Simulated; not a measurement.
**Phonon-limited resistivity of CuMoAu in the AlB2 type**

The plan: relax CuMoAu in the AlB2 type, check its phonons, and, if the lattice is stable, compute its Eliashberg function and ρ(T).

Method: DFT LDA, scalar-relativistic, plane waves, PAW; PAW set soft_1.

The structure was built from a prototype and need not be the compound's stable phase.

### 1. The structure

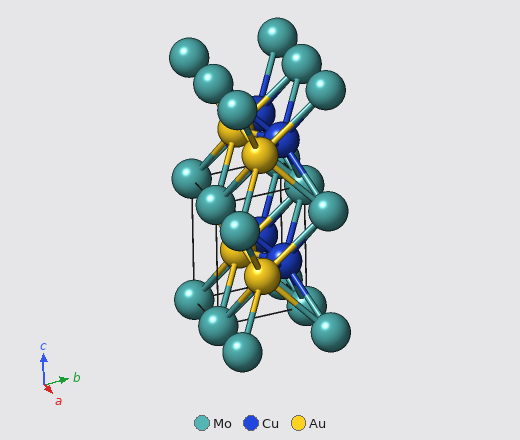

Start, viewed slightly off an axis; molybdenum teal, copper blue, gold yellow. 2×1×2 cells are drawn. Some periodic images of atoms are drawn too.

### 2. Rough relaxation

Large forces or a large pressure at the start call for a first relaxation with loose thresholds.

The input, input.yaml:

```yaml
crystal:
  lattice:
    - [3.65414, 0.0, 0.0]
    - [-1.82707, 3.16458, 0.0]
    - [0.0, 0.0, 3.83685]
  atoms:
    - { symbol: Mo, position: [0.0, 0.0, 0.0] }
    - { symbol: Cu, position: [0.33333333, 0.66666667, 0.5] }
    - { symbol: Au, position: [0.66666667, 0.33333333, 0.5] }
kpoints:
  mp_grid: { grid: [6, 6, 6] }
hamiltonian:
  xc: lda
  pseudopotentials: { kind: paw, paw: { folder: soft_1 }, xc_functional: pbe }
scf:
  occupations: { method: gaussian, width: 0.1 }
output:
  forces: true
  stress: true
  eigenvalues: true
relax:
  adjacent_minimum: "off"
  f_tol: 0.05
  max_steps: 80
  cell: { stress_tol: 0.5 }
```

Command:

```console
dft run input.yaml --threads 4 --pin off --max-ram 12288MiB --backend cpu --events-out ev --progress --plain --runs-dir out
```

Numbers of over 12 decimals in the logs are rounded to 6 here.

Log:

```text
The last accepted step is kept in <dir> (removed where the run ends without a failure and the disk answers)
Engine: dft, x86_64-unknown-linux-gnu
Pseudopotentials: kind: paw
Pseudopotential: Mo, paw, valence charge 14, recommended cutoff 420 eV (normal), soft_1/Mo.paw
Pseudopotential: Cu, paw, valence charge 19, recommended cutoff 420 eV (normal), soft_1/Cu.paw
Pseudopotential: Au, paw, valence charge 19, recommended cutoff 420 eV (normal), soft_1/Au.paw
Functional definition: SPW92
  exchange = slater_x
  correlation = pw_c
Crystal: 3 atoms, lattice volume = 44.369 Å³
Basis set: ecut = 420 eV, 865 PW (Γ)
Bands: 32, of which v1, the nominal top of the filled ones, is band 26 counted from 1 (25 counted from 0)
Symmetry: 12 space group operations
Space group: P-6m2 (ITA 187), of the structure as read, at distance tolerance 3.5e-5 Å
k-points: 28 of 216 (time reversal used)
Non-local potential: Mo, projectors of the file, l = 0: 3, l = 1: 2, l = 2: 2, l = 3: 1
Non-local potential: Cu, projectors of the file, l = 0: 3, l = 1: 2, l = 2: 3, l = 3: 1
Non-local potential: Au, projectors of the file, l = 0: 3, l = 1: 2, l = 2: 2, l = 3: 1
PAW form: soft (Blöchl's): semilocal exchange-correlation on the pseudo side does not see the compensation charge
PAW frozen core: Mo, regenerated for the run's functional, and the local potential with it (the file was generated under x = pbe(κ = 0.804, μ = 0.219515), c = pbe(β = 0.066725))
PAW frozen core: Cu, regenerated for the run's functional, and the local potential with it (the file was generated under x = pbe(κ = 0.804, μ = 0.219515), c = pbe(β = 0.066725))
PAW frozen core: Au, regenerated for the run's functional, and the local potential with it (the file was generated under x = pbe(κ = 0.804, μ = 0.219515), c = pbe(β = 0.066725))
PAW one-centre angular grid: Mo, 590 points (default); XC on 64 Gauss nodes
PAW one-centre angular grid: Cu, 590 points (default); XC on 64 Gauss nodes
PAW one-centre angular grid: Au, 590 points (default); XC on 64 Gauss nodes
Initial density: superposition of atomic densities (chi_scale 0.1, normalization cell, long waves kept (reshape's long-wave potential 0.00 eV rms))
Initial wavefunctions: pseudopotential atomic-orbital guess
Functional: x = slater, c = lda
SCF iter   1: F=—  HF=-24263.576109 eV  |F-HF|=—  |Δ(HF+E_count)|=         —  Δρ=1.55e-1  dr2=1.39e1  ethr=3.10e-3  ⟨swp⟩=5.0  Hψ=3044  notcnv=0
preconditioner: auto → Kerker (q_TF=auto, 2.801 Å⁻¹)  [metal: Δε(μ)=0.013 eV  Ē_g=8.142 eV  σ=0.100 eV  W_gap=0.07  n_scr=20 (ndim 8)  ℏωp=29.5 eV  f_vac=0.000  D(μ)=5.59/eV (n_scr^D=82)]
SCF iter   2: F=—  HF=-24261.026458 eV  |F-HF|=—  |Δ(HF+E_count)|=    2.55e0  Δρ=7.51e-2  dr2=3.43e0  ethr=3.10e-3  ⟨swp⟩=2.0  Hψ=1778  notcnv=0  defer=36
SCF iter   3: F=—  HF=-24260.173594 eV  |F-HF|=—  |Δ(HF+E_count)|=   8.53e-1  Δρ=1.74e-2  dr2=1.79e-1  ethr=3.10e-3  ⟨swp⟩=2.1  Hψ=1426  notcnv=0  defer=36
SCF iter   4: F=—  HF=-24260.136601 eV  |F-HF|=—  |Δ(HF+E_count)|=   3.70e-2  Δρ=2.04e-2  dr2=1.53e-1  ethr=3.44e-4  ⟨swp⟩=2.0  Hψ=1882  notcnv=0  defer=37
SCF iter   5: F=—  HF=-24260.113619 eV  |F-HF|=—  |Δ(HF+E_count)|=   2.30e-2  Δρ=3.21e-3  dr2=2.84e-3  ethr=2.94e-4  ⟨swp⟩=2.0  Hψ=1049  notcnv=0  defer=35
SCF iter   6: F=—  HF=-24260.114339 eV  |F-HF|=—  |Δ(HF+E_count)|=   7.20e-4  Δρ=1.32e-3  dr2=1.00e-3  ethr=5.45e-6  ⟨swp⟩=2.0  Hψ=1230  notcnv=0  defer=35
SCF iter   7: F=—  HF=-24260.114059 eV  |F-HF|=—  |Δ(HF+E_count)|=   2.80e-4  Δρ=6.34e-4  dr2=1.37e-4  ethr=1.92e-6  ⟨swp⟩=2.2  Hψ=1263  notcnv=0  defer=35
SCF iter   8: F=—  HF=-24260.114073 eV  |F-HF|=—  |Δ(HF+E_count)|=   1.40e-5  Δρ=2.01e-4  dr2=1.56e-5  ethr=2.64e-7  ⟨swp⟩=2.2  Hψ=1217  notcnv=0  defer=35
SCF iter   9: F=—  HF=-24260.114074 eV  |F-HF|=—  |Δ(HF+E_count)|=   9.10e-7  Δρ=6.58e-5  dr2=2.22e-6  ethr=3.00e-8  ⟨swp⟩=2.1  Hψ=1337  notcnv=0  defer=35
SCF iter  10: F=—  HF=-24260.114074 eV  |F-HF|=—  |Δ(HF+E_count)|=   5.57e-7  Δρ=1.45e-5  dr2=1.01e-7  ethr=1.92e-10  ⟨swp⟩=9.1  Hψ=4154  notcnv=0
SCF iter  11: F=-24260.114074 eV  HF=-24260.114074 eV  |F-HF|=1.12e-9  |Δ(HF+E_count)|=   1.80e-8  Δρ=3.12e-6  dr2=3.84e-9  ethr=1.92e-10  ⟨swp⟩=4.0  Hψ=2769  notcnv=0
SCF 1 converged in 11 iterations: F = -24260.114074 eV  dr2 = 3.84e-9
  greatest PAW one-centre occupation: 1.001 electrons in one spin orbital (limit 2), on the Au atom at site 2 (counted from 0), in its partial waves of l = 0
relax step   1: F+E_penalty+E_count = -24260.11407354 eV  Δ(F+E_penalty+E_count) = +0.000e0 eV  max|allowed force component| = 5.366e-16 eV/Å  Δτ_max = 0.0000 Å  P = +33.195 GPa  Ω = 44.369 Å³  (11 SCF iters, dr2 threshold 1.00e-7 eV, accepted)
Crystal: 3 atoms, lattice volume = 47.471 Å³
Basis set: ecut = 420 eV, 901 PW (Γ)
Initial density: handed on by an earlier stage of this run
Initial wavefunctions: those handed on with the density
iter 1 solved again at ethr=8.32e-5 eV; its pass at ethr=3.10e-3 eV (dr2=4.32e-2 eV) is discarded
SCF iter   1: F=—  HF=-24261.400378 eV  |F-HF|=—  |Δ(HF+E_count)|=         —  Δρ=8.74e-3  dr2=4.35e-2  ethr=8.32e-5  ⟨swp⟩=1.4  Hψ=4685  notcnv=0
preconditioner: auto → Kerker (q_TF=auto, 2.770 Å⁻¹)  [metal: Δε(μ)=0.016 eV  Ē_g=7.532 eV  σ=0.100 eV  W_gap=0.09  n_scr=20 (ndim 8)  ℏωp=28.5 eV  f_vac=0.000  D(μ)=3.70/eV (n_scr^D=40)]
SCF iter   2: F=—  HF=-24261.392518 eV  |F-HF|=—  |Δ(HF+E_count)|=   7.86e-3  Δρ=4.83e-3  dr2=1.52e-2  ethr=8.32e-5  ⟨swp⟩=1.0  Hψ=896  notcnv=0
SCF iter   3: F=—  HF=-24261.389068 eV  |F-HF|=—  |Δ(HF+E_count)|=   3.45e-3  Δρ=2.97e-3  dr2=3.39e-3  ethr=2.93e-5  ⟨swp⟩=2.1  Hψ=1198  notcnv=0
SCF iter   4: F=—  HF=-24261.388464 eV  |F-HF|=—  |Δ(HF+E_count)|=   6.05e-4  Δρ=1.09e-3  dr2=3.97e-4  ethr=6.52e-6  ⟨swp⟩=2.0  Hψ=1136  notcnv=0
SCF iter   5: F=—  HF=-24261.388379 eV  |F-HF|=—  |Δ(HF+E_count)|=   8.43e-5  Δρ=2.77e-4  dr2=5.09e-5  ethr=7.64e-7  ⟨swp⟩=2.0  Hψ=1604  notcnv=0
SCF iter   6: F=—  HF=-24261.388362 eV  |F-HF|=—  |Δ(HF+E_count)|=   1.77e-5  Δρ=1.77e-4  dr2=1.97e-5  ethr=9.79e-8  ⟨swp⟩=2.0  Hψ=1286  notcnv=0
SCF iter   7: F=—  HF=-24261.388356 eV  |F-HF|=—  |Δ(HF+E_count)|=   5.51e-6  Δρ=3.31e-5  dr2=7.15e-7  ethr=3.80e-8  ⟨swp⟩=2.3  Hψ=1225  notcnv=0
SCF iter   8: F=-24261.388356 eV  HF=-24261.388356 eV  |F-HF|=2.29e-8  |Δ(HF+E_count)|=   1.33e-7  Δρ=1.06e-5  dr2=5.36e-8  ethr=5.77e-10  ⟨swp⟩=5.0  Hψ=3324  notcnv=0
SCF 2 converged in 8 iterations: F = -24261.388356 eV  dr2 = 5.36e-8
[...]
relax step   4: F+E_penalty+E_count = -24262.59914853 eV  Δ(F+E_penalty+E_count) = -5.537e-1 eV  max|allowed force component| = 2.972e-16 eV/Å  Δτ_max = 0.0000 Å  P = +0.100 GPa  Ω = 46.080 Å³  energy of the carried Pulay correction = -1.257e-3 eV  (7 SCF iters, dr2 threshold 3.00e-7 eV, accepted)
relax step   5: F+E_penalty+E_count = -24263.12862646 eV  Δ(F+E_penalty+E_count) = -5.295e-1 eV  max|allowed force component| = 8.597e-17 eV/Å  Δτ_max = 0.0000 Å  P = -0.174 GPa  Ω = 44.852 Å³  energy of the carried Pulay correction = -8.043e-4 eV  (7 SCF iters, dr2 threshold 3.00e-7 eV, accepted)
relax step   6: F+E_penalty+E_count = -24263.60335488 eV  Δ(F+E_penalty+E_count) = -4.747e-1 eV  max|allowed force component| = 1.488e-16 eV/Å  Δτ_max = 0.0000 Å  P = +1.397 GPa  Ω = 43.458 Å³  energy of the carried Pulay correction = -2.508e-4 eV  (8 SCF iters, dr2 threshold 3.00e-7 eV, accepted)
relax step   7: F+E_penalty+E_count = -24264.01787581 eV  Δ(F+E_penalty+E_count) = -4.145e-1 eV  max|allowed force component| = 2.082e-17 eV/Å  Δτ_max = 0.0000 Å  P = -7.619 GPa  Ω = 43.926 Å³  energy of the carried Pulay correction = -6.666e-4 eV  (6 SCF iters, dr2 threshold 3.00e-7 eV, accepted)
relax step   8: F+E_penalty+E_count = -24264.21463634 eV  Δ(F+E_penalty+E_count) = -1.968e-1 eV  max|allowed force component| = 1.773e-17 eV/Å  Δτ_max = 0.0000 Å  P = +5.743 GPa  Ω = 41.133 Å³  energy of the carried Pulay correction = +6.602e-4 eV  (6 SCF iters, dr2 threshold 3.00e-7 eV, accepted)
relax step   9: F+E_penalty+E_count = -24264.22134651 eV  Δ(F+E_penalty+E_count) = -6.710e-3 eV  max|allowed force component| = 1.237e-16 eV/Å  Δτ_max = 0.0000 Å  P = +1.736 GPa  Ω = 41.640 Å³  energy of the carried Pulay correction = +3.185e-4 eV  (6 SCF iters, dr2 threshold 3.00e-7 eV, accepted)
relax step  10: F+E_penalty+E_count = -24264.24260475 eV  Δ(F+E_penalty+E_count) = -2.126e-2 eV  max|allowed force component| = 4.761e-17 eV/Å  Δτ_max = 0.0000 Å  P = +0.470 GPa  Ω = 41.846 Å³  energy of the carried Pulay correction = +2.447e-4 eV  (6 SCF iters, dr2 threshold 3.00e-7 eV, accepted)
relax step  11: F+E_penalty+E_count = -24264.24296275 eV  Δ(F+E_penalty+E_count) = -3.580e-4 eV  max|allowed force component| = 2.583e-17 eV/Å  Δτ_max = 0.0000 Å  P = -0.020 GPa  Ω = 41.926 Å³  energy of the carried Pulay correction = +2.078e-4 eV  (6 SCF iters, dr2 threshold 3.00e-7 eV, accepted)
relax step  12: F+E_penalty+E_count = -24264.31768414 eV  Δ(F+E_penalty+E_count) = -7.472e-2 eV  max|allowed force component| = 3.161e-17 eV/Å  Δτ_max = 0.0000 Å  P = +2.864 GPa  Ω = 41.926 Å³  stress off target by 4.33e0 GPa  SCF on the basis re-selected at this cell (its energy is not comparable with the rows above)  (6 SCF iters)
relax step  13: F+E_penalty+E_count = -24264.32709018 eV  Δ(F+E_penalty+E_count) = -9.406e-3 eV  max|allowed force component| = 2.228e-16 eV/Å  Δτ_max = 0.0000 Å  P = -0.068 GPa  Ω = 42.468 Å³  energy of the carried Pulay correction = -1.712e-4 eV  (6 SCF iters, dr2 threshold 3.00e-7 eV, accepted)
iter 1 solved again at ethr=4.32e-8 eV; its pass at ethr=3.10e-3 eV (dr2=2.24e-5 eV) is discarded
SCF iter   1: F=—  HF=-24264.327191 eV  |F-HF|=—  |Δ(HF+E_count)|=         —  Δρ=5.64e-4  dr2=2.82e-6  ethr=4.32e-8  ⟨swp⟩=3.0  Hψ=5573  notcnv=0
preconditioner: auto → none  [metal: Δε(μ)=0.027 eV  Ē_g=8.274 eV  σ=0.100 eV  W_gap=0.15  n_scr=8 (ndim 8)  ℏωp=30.2 eV  f_vac=0.000  D(μ)=2.80/eV (n_scr^D=32)]
SCF iter   2: F=—  HF=-24264.327238 eV  |F-HF|=—  |Δ(HF+E_count)|=   4.70e-5  Δρ=2.82e-4  dr2=7.04e-7  ethr=5.42e-9  ⟨swp⟩=1.0  Hψ=896  notcnv=0
iter 3 did not close the SCF: its close was put off for the readings that it lacked (scf_convergence_deferred on its scf_iter line)
SCF iter   3: F=-24264.327253 eV  HF=-24264.327253 eV  |F-HF|=7.13e-10  |Δ(HF+E_count)|=   1.45e-5  Δρ=1.89e-6  dr2=7.72e-10  ethr=1.35e-9  ⟨swp⟩=1.0  Hψ=896  notcnv=0
iter 4 did not close the SCF: its close was put off for the readings that it lacked (scf_convergence_deferred on its scf_iter line)
SCF iter   4: F=-24264.327253 eV  HF=-24264.327253 eV  |F-HF|=1.02e-10  |Δ(HF+E_count)|=  1.67e-10  Δρ=4.86e-7  dr2=5.37e-11  ethr=1.48e-12  ⟨swp⟩=2.0  Hψ=1602  notcnv=0
iter 5 did not close the SCF: its close was put off for the readings that it lacked (scf_convergence_deferred on its scf_iter line)
SCF iter   5: F=-24264.327253 eV  HF=-24264.327253 eV  |F-HF|=7.28e-12  |Δ(HF+E_count)|=  2.18e-11  Δρ=1.11e-7  dr2=2.96e-12  ethr=1.00e-12  ⟨swp⟩=1.0  Hψ=896  notcnv=0
SCF iter   6: F=-24264.327253 eV  HF=-24264.327253 eV  |F-HF|=0.00e0  |Δ(HF+E_count)|=  3.64e-12  Δρ=4.20e-8  dr2=4.88e-13  ethr=1.00e-12  ⟨swp⟩=1.0  Hψ=1904  notcnv=0
SCF 14 converged in 6 iterations: F = -24264.327253 eV  dr2 = 4.88e-13
relax step  14: F+E_penalty+E_count = -24264.32725257 eV  Δ(F+E_penalty+E_count) = -1.624e-4 eV  max|allowed force component| = 2.259e-16 eV/Å  Δτ_max = 0.0000 Å  P = -0.069 GPa  Ω = 42.468 Å³  stress off target by 3.11e-1 GPa  SCF on the basis re-selected at this cell (its energy is not comparable with the rows above)  (6 SCF iters)
basis re-selected at this cell: Δ(F+E_penalty+E_count) = -1.624e-4 eV, ΔP = -0.001 GPa vs the last step (what re-selecting the basis moved, of the pressure what is left beyond the Pulay correction that the steps carried, after the strain that the cell walked since its last selection, with what the two solves' SCF thresholds leave and, on support functions, any second-order correction that the steps lacked; it is no m [...]
SCF converged after 6 iterations
Free energy (F): -24264.327253 eV
Harris-Foulkes:  -24264.327253 eV  (|F-HF|=0.00e0)
Internal energy: -24264.313260 eV  (E = F + TS)
E sigma→0 (E₀):  -24264.320256 eV
Entropy (-TS):   -0.013993 eV (-4.664 meV/atom)
Fermi energy:    20.990795 eV
--- Per-component energies (eV) ---
  E_band       = -575.147857
  E_kinetic    = 1264.597300
  E_local      = -7157.095367  (includes V_loc(G=0)·N_el)
  E_nonlocal   = 1148.351946
  E_hartree    = 3021.480870
  E_xc         = -460.486397
  E_vxc        = -572.895190  (∫ρ·V_xc dr)
  E_paw        = -14289.631709  (= ΣΔE_a)
  E_vpaw       = -1301.070784  (= ΣTr[D̂ρ^β])
  E_aug_tail   = 0.002426  (compensation charges beyond the density's cutoff)
  E_ewald      = -7792.977551
  E_core_change = 1.445222  (= ΣΔE_core)
  E_smearing   = -0.013993  (= −TS)
  E_closure    = 0.000000  (closes the sum)
  Σ components = -24264.327253   (vs F -24264.327253, Δ=0.00e0)
--- Forces (eV/Å), atoms counted from 1 ---
  atom   1  Mo     0.00000000    -0.00000000     0.00000000
  atom   2  Cu    -0.00000000     0.00000000    -0.00000000
  atom   3  Au    -0.00000000     0.00000000     0.00000000
  max |Σ_I F_I| component: 2.10e-16 eV/Å
--- Stress (GPa, compression-positive) ---
        0.052055       0.000000      -0.000000
        0.000000       0.052055       0.000000
       -0.000000       0.000000      -0.310693
  P = ⅓ Tr σ = -0.0689 GPa (-0.689 kbar)
--- Band table (eV; the first three rows and the last of 28) ---
  k-point 0: bands = [... 22 lower, 18.1848, 18.1848, 18.2510, 18.2510, 23.0393, 23.0393, 24.6648, 26.6940, ... 2 higher]
  k-point 1: bands = [... 22 lower, 17.9017, 18.8825, 19.4347, 19.4347, 21.8812, 21.8812, 24.8959, 28.1193, ... 2 higher]
  k-point 2: bands = [... 22 lower, 18.1743, 20.6121, 20.6121, 21.1400, 21.1400, 21.4788, 25.5126, 26.9706, ... 2 higher]
  k-point 27: bands = [... 22 lower, 19.2463, 19.5064, 19.5934, 20.0078, 22.4975, 23.3344, 24.1451, 24.9454, ... 2 higher]
--- Relaxed structure (12 steps of the walk, 12 accepted, 2 SCFs on fresh bases) ---
  F+E_penalty+E_count = -24264.32725257 eV   max|allowed force component| = 2.259e-16 eV/Å   (the final SCF, on the basis selected at the relaxed cell)
  cell:  # Å, volume = 42.4676 Å³
    - [4.357336, 0, 9.088432221178038e-18]
    - [-2.178668, 3.773564, -4.54421611058902e-18]
    - [9.542858382207226e-18, 0, 2.582768]
  atoms:
    - { symbol: Mo, position: [0, 0, 0] }
    - { symbol: Cu, position: [0.333333, 0.666667, 0.5] }
    - { symbol: Au, position: [0.666667, 0.333333, 0.5] }
```

Wall time 20 s (4 threads of Intel Xeon Platinum 8488C (Sapphire Rapids), shared host); peak memory 0.45 GiB.

The steps of the relaxation:

```tsv
step	energy less that of the first step (eV)	largest force component (eV/Å)	pressure (GPa)	volume (Å³)
1	0.0000	0.0000	33.19	44.37
2	-1.2743	0.0000	6.78	47.47
3	-1.9314	0.0000	1.85	47.06
4	-2.4851	0.0000	0.10	46.08
5	-3.0146	0.0000	-0.17	44.85
6	-3.4893	0.0000	1.40	43.46
7	-3.9038	0.0000	-7.62	43.93
8	-4.1006	0.0000	5.74	41.13
9	-4.1073	0.0000	1.74	41.64
10	-4.1285	0.0000	0.47	41.85
11	-4.1289	0.0000	-0.02	41.93
12*	-4.2036	0.0000	2.86	41.93
13	-4.2130	0.0000	-0.07	42.47
14*	-4.2132	0.0000	-0.07	42.47
```

Relaxation steps marked * repeat the geometry before them on a plane-wave basis chosen anew for their cell, so energy and pressure can jump there.

Forces are held to the 12 operations that the run works with; a distortion that breaks them can't arise in this run.

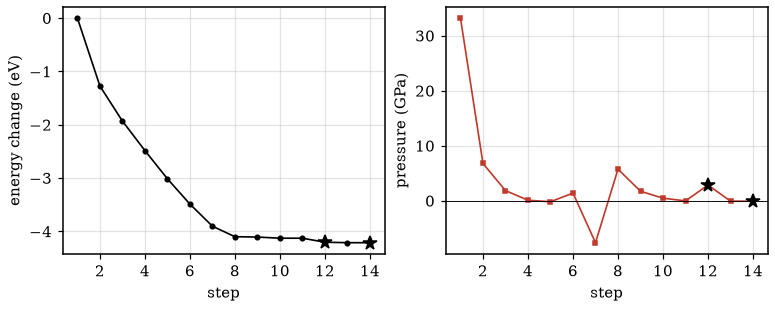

Energy and pressure along the relaxation. Stars mark steps on a basis chosen anew.

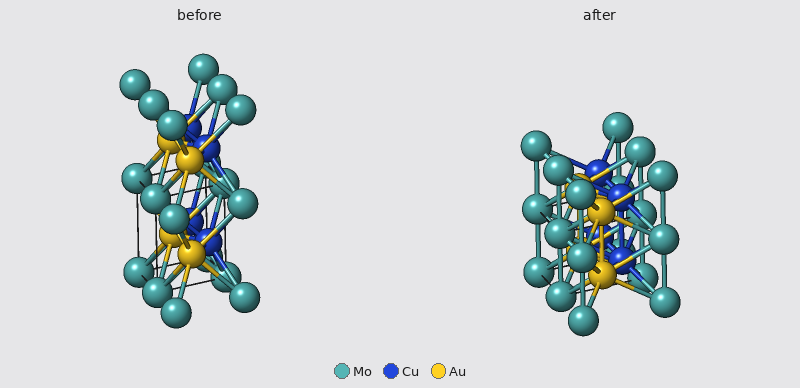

The structure before and after the relaxation, drawn at the same scale.

```tsv
cell as run	before	after	change
a (Å)	3.654	4.357	+19.2 %
b (Å)	3.654	4.357	+19.2 %
c (Å)	3.837	2.583	-32.7 %
volume (Å³/atom)	14.79	14.16	-4.3 %
```

The relaxed structure:

```cif
data_structure
_symmetry_space_group_name_H-M 'P 1'
_symmetry_Int_Tables_number 1
_cell_length_a 4.3573
_cell_length_b 4.3573
_cell_length_c 2.5828
_cell_angle_alpha 90.000
_cell_angle_beta 90.000
_cell_angle_gamma 120.000
_cell_volume 42.47
loop_
_atom_site_label
_atom_site_type_symbol
_atom_site_fract_x
_atom_site_fract_y
_atom_site_fract_z
_atom_site_occupancy
Mo1 Mo 0.00000 0.00000 0.00000 1
Cu2 Cu 0.33333 0.66667 0.50000 1
Au3 Au 0.66667 0.33333 0.50000 1
```

Numbers from this step:

* pressure: -0.06886 GPa
* volume per atom: 14.16 Å³/atom
* metallic on mesh: yes
* gap on the k-mesh: 0 eV

The largest force is now zero by symmetry and the largest stress component 0.31 GPa.

### 3. Relaxation

The structure is brought to rest under this functional.

input.yaml, the sections that differ from step 2:

```yaml
crystal:
  lattice:
    - [4.3573360699, 0.0, 0.0]
    - [-2.1786680349, 3.7735637293, 0.0]
    - [0.0, 0.0, 2.5827683837]
  atoms:
    - { symbol: Mo, position: [0.0, 0.0, 0.0] }
    - { symbol: Cu, position: [0.3333333333, 0.6666666667, 0.5] }
    - { symbol: Au, position: [0.6666666667, 0.3333333333, 0.5] }
kpoints:
  mp_grid: { grid: [9, 9, 12] }
relax:
  adjacent_minimum: "off"
  f_tol: 0.005
  max_steps: 80
  cell: { stress_tol: 0.05 }
# hamiltonian, scf, output: as in step 2
```

Log:

```text
[the first part of the log is left out]
  E_paw        = -14289.652193  (= ΣΔE_a)
  E_vpaw       = -1301.134082  (= ΣTr[D̂ρ^β])
  E_aug_tail   = 0.002464  (compensation charges beyond the density's cutoff)
  E_ewald      = -7791.481063
  E_core_change = 1.445222  (= ΣΔE_core)
  E_smearing   = -0.007901  (= −TS)
  E_closure    = -0.000000  (closes the sum)
  Σ components = -24264.317589   (vs F -24264.317589, Δ=0.00e0)
[...]
--- Stress (GPa, compression-positive) ---
       -0.017073       0.000000       0.000000
        0.000000      -0.017073       0.000000
        0.000000       0.000000       0.005572
  P = ⅓ Tr σ = -0.0095 GPa (-0.095 kbar)
--- Band table (eV; the first three rows and the last of 84) ---
[...]
--- Relaxed structure (4 steps of the walk, 4 accepted, 1 SCFs on fresh bases) ---
[...]
cell:  # Å, volume = 42.4889 Å³
    - [4.342619, -2.8769985776172e-11, 0]
    - [-2.171309, 3.760818, -2.7344120023964043e-19]
    - [0, -1.871534012498707e-19, 2.601606]
  atoms:
    - { symbol: Mo, position: [0, 0, 0] }
    - { symbol: Cu, position: [0.333333, 0.666667, 0.500000] }
    - { symbol: Au, position: [0.666667, 0.333333, 0.500000] }
```

It took 18 s on 4 threads; peak memory 0.54 GiB.

Relaxation path:

```tsv
step	energy less that of the first step (eV)	largest force component (eV/Å)	pressure (GPa)	volume (Å³)
1	0.0000	0.0000	0.36	42.47
2	-0.0037	0.0000	-0.39	42.55
3	-0.0039	0.0000	0.17	42.46
4	-0.0039	0.0000	-0.01	42.49
5	-0.0039	0.0000	-0.01	42.49
```

The log counts 1 steps on a newly chosen plane-wave basis, not all of them marked here; energy and pressure can jump at such steps.

```tsv
conventional cell, symmetrised	before	after	change
a (Å)	4.357	4.343	-0.3 %
b (Å)	4.357	4.343	-0.3 %
c (Å)	2.583	2.602	+0.7 %
volume (Å³/atom)	14.16	14.16	+0.1 %
```

The relaxed structure:

```xyz
3
Lattice="4.3426 0.0000 0.0000 -2.1713 3.7608 0.0000 0.0000 0.0000 2.6016" Properties=species:S:1:pos:R:3 pbc="T T T"
Mo    0.0000    0.0000    0.0000
Cu    0.0000    2.5072    1.3008
Au    2.1713    1.2536    1.3008
```

This step gave:

| Quantity | Value |
| --- | --- |
| pressure | -0.009525 GPa |

The largest force is now zero by symmetry and the largest stress component 0.017 GPa.

[end of part 1 of 4]

[Logs are printed without paths, hosts, clocks, repeated set-up lines and the standing remarks that a program may print on its own settings, such as how far it seeks lower states.]

[Hosts, paths, dates, database ids (printed as entryN), source tags and the programs' standing remarks are cut or masked in the printed files.]
